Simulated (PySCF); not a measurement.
## Geometry relaxation, with input and output: C₇H₁₀

C₇H₁₀, computed with PBE0-D3(BJ)/def2-SVP geometry optimisation, gas phase (PySCF 2.14.0).

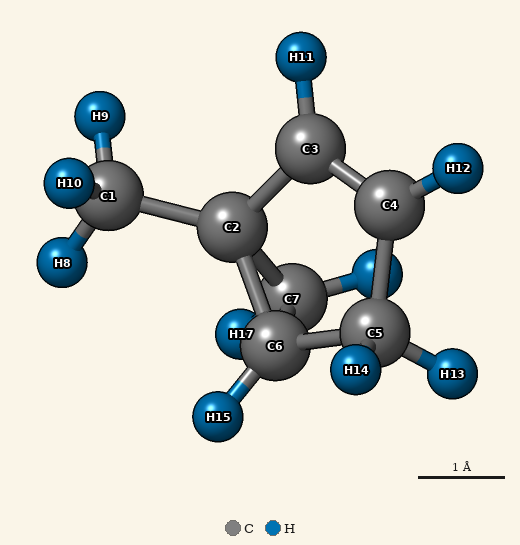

The starting structure (ball-and-stick view, seen at a tilt; atoms are numbered from 1 in the order of the input). Bond lengths as drawn: C–C 1.33 to 1.52 Å and C–H 1.08 to 1.09 Å.

Results in brief

| quantity | value |
| --- | --- |
| outcome | converged |
| total energy | −272.211343 hartree |
| dipole moment | 0.25 D |
| point group | C1 |
| hardware | 1 CPU thread, shared host |
| wall time | 32 s |
| peak memory | 0.69 GiB |

Input file
```
{"job": {"xc": "PBE0", "basis": "def2-SVP", "d3": "d3bj", "grid": 1, "kind": "geom"}, "charge": 0, "multiplicity": 1}
C      1.966346    -0.110040     0.660701
C      0.620438    -0.113056    -0.012678
C     -0.182777    -1.362145    -0.027981
C     -1.481956    -1.110226     0.056556
C     -1.772599     0.357298     0.202383
C     -0.401325     0.997515     0.100924
C      0.337067     0.789907    -1.187615
H      2.414872     0.879564     0.613235
H      2.636602    -0.816716     0.173047
H      1.867986    -0.396336     1.707210
H      0.276647    -2.332279    -0.105650
H     -2.275030    -1.837977     0.029500
H     -2.452639     0.710838    -0.576582
H     -2.242364     0.563598     1.168221
H     -0.209443     1.892370     0.673758
H     -0.201168     0.384865    -2.031887
H      1.092347     1.514850    -1.453053
```

The first line tells a small driver script what to run in PySCF; the rest is the geometry in Å.

Launched with:
```bash
OMP_NUM_THREADS=1 python <driver script> task.json out
```

The program's output
```
step   0  E = -272.20929009  max force = 0.011553
step   1  E = -272.21130900  max force = 0.002039
step   2  E = -272.21133552  max force = 0.000531
step   3  E = -272.21133805  max force = 0.000842
step   4  E = -272.21134255  max force = 0.000166
optimisation converged
```

Trajectory as extended XYZ (Å, eV, eV/Å), 5 frames, from step=0 to step=4
```
17
Properties=species:S:1:pos:R:3:forces:R:3 step=0 energy=-7407.19207
C     1.9664   -0.1100    0.6607   -0.5521   0.0446  -0.1992
C     0.6204   -0.1131   -0.0127    0.2995   0.1397  -0.0356
C    -0.1828   -1.3621   -0.0280    0.3052   0.2832   0.0707
C    -1.4820   -1.1102    0.0566   -0.4787   0.3433   0.1209
C    -1.7726    0.3573    0.2024    0.3984  -0.1943   0.0325
C    -0.4013    0.9975    0.1009   -0.1937  -0.3108  -0.4043
C     0.3371    0.7899   -1.1876    0.0143  -0.0231   0.4251
H     2.4149    0.8796    0.6132    0.2416   0.3649   0.0126
H     2.6366   -0.8167    0.1731    0.3198  -0.2459  -0.1720
H     1.8680   -0.3963    1.7072    0.0301  -0.1059   0.4131
H     0.2767   -2.3323   -0.1056    0.1978  -0.5941  -0.0872
H    -2.2750   -1.8380    0.0295   -0.3776  -0.4959  -0.0612
H    -2.4526    0.7108   -0.5766   -0.2985   0.1772  -0.2095
H    -2.2424    0.5636    1.1682   -0.2215   0.1024   0.2890
H    -0.2094    1.8924    0.6738    0.2099   0.3937   0.2552
H    -0.2012    0.3849   -2.0319   -0.2685  -0.2515  -0.3898
H     1.0923    1.5149   -1.4530    0.3741   0.3724  -0.0603
17
Properties=species:S:1:pos:R:3:forces:R:3 step=1 energy=-7407.24701
C     1.9430   -0.0254    0.6846    0.0837  -0.0121   0.0261
C     0.6162   -0.0431   -0.0193   -0.0324   0.0051  -0.0052
C    -0.2052   -1.2902   -0.0247    0.0420  -0.0917  -0.0038
C    -1.5156   -1.0314    0.0598   -0.0275  -0.0726  -0.0018
C    -1.7867    0.4428    0.1931   -0.1033   0.0575  -0.0042
C    -0.4108    1.0719    0.0606    0.0477   0.0981   0.0750
C     0.3540    0.8470   -1.2090   -0.0136   0.0108  -0.1048
H     2.3959    0.9779    0.6558   -0.0177  -0.0233   0.0028
H     2.6520   -0.7229    0.2064   -0.0149   0.0286   0.0214
H     1.8406   -0.3217    1.7415   -0.0045   0.0065  -0.0219
H     0.2392   -2.2869   -0.1129   -0.0279   0.0447  -0.0021
H    -2.3087   -1.7840    0.0204    0.0274   0.0347  -0.0013
H    -2.4929    0.8078   -0.5762    0.0239  -0.0148   0.0353
H    -2.2507    0.6744    1.1700    0.0223   0.0050  -0.0297
H    -0.1879    1.9800    0.6317   -0.0135  -0.0632  -0.0318
H    -0.1697    0.4187   -2.0709    0.0316   0.0042   0.0264
H     1.1215    1.5861   -1.4623   -0.0233  -0.0176   0.0196
17
Properties=species:S:1:pos:R:3:forces:R:3 step=2 energy=-7407.24773
C     1.9434   -0.0261    0.6865    0.0095  -0.0025   0.0039
C     0.6161   -0.0445   -0.0203   -0.0017  -0.0014  -0.0031
C    -0.2057   -1.2928   -0.0271   -0.0067   0.0273   0.0109
C    -1.5160   -1.0307    0.0589   -0.0086  -0.0273   0.0035
C    -1.7874    0.4449    0.1934   -0.0052   0.0021  -0.0020
C    -0.4097    1.0720    0.0603    0.0186   0.0007   0.0048
C     0.3542    0.8460   -1.2108   -0.0032   0.0023  -0.0231
H     2.3930    0.9778    0.6597   -0.0049   0.0022   0.0023
H     2.6555   -0.7205    0.2110   -0.0017   0.0034  -0.0002
H     1.8380   -0.3226    1.7424   -0.0049  -0.0002  -0.0006
H     0.2359   -2.2889   -0.1175   -0.0058   0.0030  -0.0045
H    -2.3096   -1.7810    0.0191   -0.0049   0.0003  -0.0041
H    -2.4938    0.8105   -0.5736    0.0034  -0.0043   0.0014
H    -2.2484    0.6780    1.1703    0.0060  -0.0017   0.0008
H    -0.1855    1.9775    0.6310    0.0040  -0.0026  -0.0004
H    -0.1670    0.4166   -2.0724    0.0043  -0.0031   0.0037
H     1.1213    1.5846   -1.4627    0.0018   0.0018   0.0067
17
Properties=species:S:1:pos:R:3:forces:R:3 step=3 energy=-7407.24780
C     1.9429   -0.0267    0.6881   -0.0152  -0.0064   0.0001
C     0.6164   -0.0455   -0.0210   -0.0099  -0.0004  -0.0028
C    -0.2084   -1.2918   -0.0284    0.0052  -0.0124   0.0071
C    -1.5190   -1.0314    0.0582    0.0354   0.0433   0.0040
C    -1.7866    0.4456    0.1935   -0.0007   0.0009  -0.0024
C    -0.4077    1.0717    0.0595   -0.0133  -0.0238  -0.0137
C     0.3564    0.8455   -1.2120   -0.0054  -0.0036   0.0066
H     2.3906    0.9779    0.6629   -0.0009   0.0060   0.0017
H     2.6569   -0.7197    0.2141    0.0037  -0.0039  -0.0046
H     1.8346   -0.3235    1.7434   -0.0009  -0.0026   0.0046
H     0.2317   -2.2879   -0.1204    0.0068  -0.0149  -0.0043
H    -2.3135   -1.7804    0.0174   -0.0029  -0.0026  -0.0028
H    -2.4931    0.8121   -0.5724   -0.0058   0.0048  -0.0067
H    -2.2454    0.6794    1.1709   -0.0014   0.0012   0.0077
H    -0.1822    1.9761    0.6305    0.0036   0.0129   0.0073
H    -0.1634    0.4158   -2.0739   -0.0044  -0.0027  -0.0042
H     1.1242    1.5836   -1.4622    0.0061   0.0041   0.0025
17
Properties=species:S:1:pos:R:3:forces:R:3 step=4 energy=-7407.24792
C     1.9417   -0.0280    0.6892   -0.0056   0.0006   0.0006
C     0.6162   -0.0460   -0.0213    0.0015  -0.0010  -0.0023
C    -0.2083   -1.2924   -0.0287   -0.0017   0.0037   0.0040
C    -1.5183   -1.0296    0.0578    0.0025   0.0085   0.0021
C    -1.7864    0.4470    0.1931    0.0057  -0.0014  -0.0036
C    -0.4072    1.0718    0.0589   -0.0056  -0.0077  -0.0055
C     0.3570    0.8451   -1.2123   -0.0001  -0.0025   0.0046
H     2.3890    0.9770    0.6654    0.0010   0.0016   0.0027
H     2.6563   -0.7204    0.2151    0.0023  -0.0012  -0.0017
H     1.8321   -0.3257    1.7442    0.0004  -0.0022   0.0014
H     0.2311   -2.2891   -0.1213    0.0016  -0.0041  -0.0023
H    -2.3134   -1.7780    0.0164   -0.0017  -0.0015  -0.0017
H    -2.4929    0.8136   -0.5728   -0.0029   0.0018  -0.0023
H    -2.2447    0.6808    1.1709   -0.0001  -0.0001   0.0026
H    -0.1810    1.9763    0.6300    0.0029   0.0051   0.0021
H    -0.1625    0.4156   -2.0745   -0.0023  -0.0006  -0.0015
H     1.1256    1.5830   -1.4618    0.0022   0.0009   0.0009
```

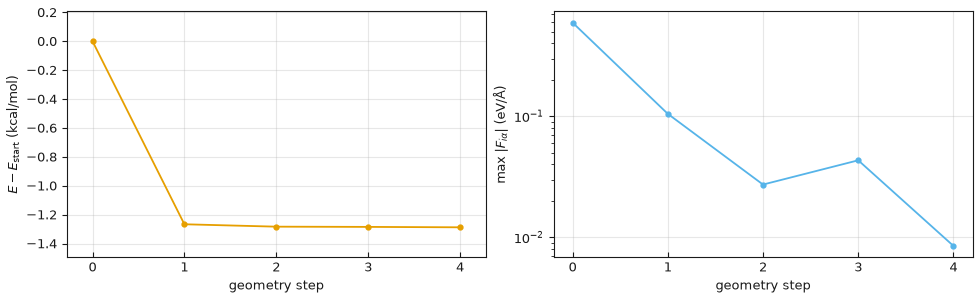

Progress of the relaxation, step by step (steps are counted from 0).

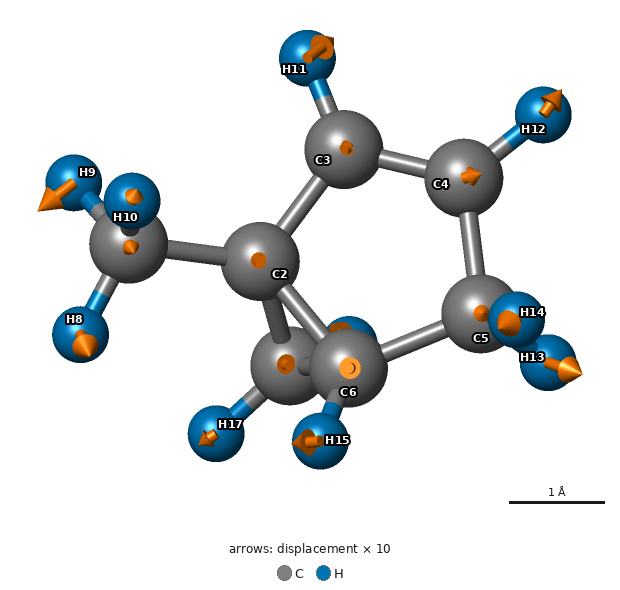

The starting structure with the displacements as orange arrows, magnified 10 times (ball-and-stick view, seen on its broad side). The two geometries are laid on each other by the best rigid fit. The largest move after the best rigid fit is that of H13, 0.059 Å. By element the largest moves are H 0.059 Å, C 0.027 Å. Distances before and after: C3–H11 1.076 → 1.093 Å, C3–C4 1.326 → 1.339 Å, C1–H10 1.089 → 1.102 Å, C2–C3 1.485 → 1.494 Å. Among the angles that change: C2–C6–H15 121.9° → 119.8°. The energy falls by 1.29 kcal/mol in 4 geometry steps. Largest force component: 0.59 eV/Å at the start, 0.0085 eV/Å at the end. (Atoms are counted from 1 in the order of the input.)

Hardware: one thread of Arm Neoverse V2. The machine was shared with other jobs.
